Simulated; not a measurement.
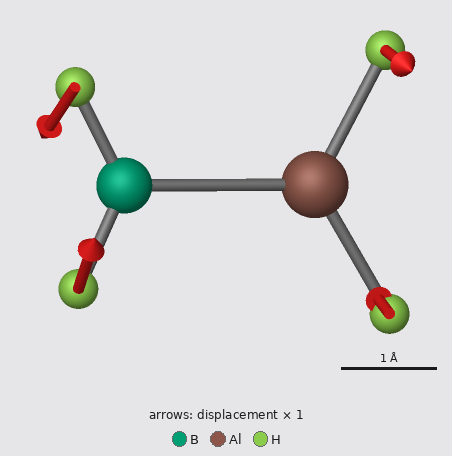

A relaxation of AlBH4. The starting structure is drawn; red arrows show the displacements, at their true length. The two geometries are superimposed by the best rigid fit.

A ball-and-stick model, seen at a tilt.

The run was meant to prepare an end point of a later path (hydrogen shift) calculation, from a guessed geometry; whether the relaxed structure still is that end point isn't judged here.

Level of theory: RKS B3LYP-D4/def2-SVP.

The input:
```yaml
crystal:
  periodic: [false, false, false]
  atoms:
    - { symbol: B, position_ang: [0.0062, -1.1516, 0.0457] }
    - { symbol: Al, position_ang: [0.0189, 0.9532, -0.037] }
    - { symbol: H, position_ang: [-0.9144, -1.6482, 0.649] }
    - { symbol: H, position_ang: [0.834, -1.7321, -0.5585] }
    - { symbol: H, position_ang: [1.1597, 1.6829, -0.9043] }
    - { symbol: H, position_ang: [-1.0624, 1.8317, 0.7589] }
basis:
  gaussian: { orbitals: def2-SVP }
hamiltonian:
  xc: b3lyp
  dispersion: d4
relax:
  f_tol: 0.02
  max_steps: 50
```

Launched with:
```bash
dft run input.yaml --threads 1 --pin off --max-ram 2048MiB --backend cpu --events-out ev --progress --plain --runs-dir out
```

Atoms of which element are displaced furthest, and by how much?

Answer. Hydrogen: up to 1.04 Å, against 0.04 Å for aluminium.

Describe the change and its energy.

Answer. The largest move after the best rigid fit is that of H4, 1.04 Å. By element the largest moves are H 1.04 Å, Al 0.04 Å, B 0.04 Å. Near-neighbour distances that change, for instance: B1–H4 1.178 → 1.212 Å, Al2–H5 1.608 → 1.594 Å, B1–Al2 2.106 → 2.117 Å, Al2–H6 1.605 → 1.594 Å. Among the angles between lasting bonds that change: H3–B1–H4 126.1° → 114.3°, Al2–B1–H3 115.8° → 123.0°, Al2–B1–H4 117.9° → 122.8°. Among other motions, groups turn about B1–Al2 by about 90°. After 9 accepted moves (10 points after the start) the energy has fallen by 6.63 kcal/mol. The largest force component goes from 0.78 to 0.0071 eV/Å. The line search rejected the trial step at point 9 of the run, counted from 0. The run took 26 s on 1 thread of Intel(R) Xeon(R) Processor @ 2.50GHz (Skylake/Cascade Lake), on a shared host, peak memory 0.12 GiB.
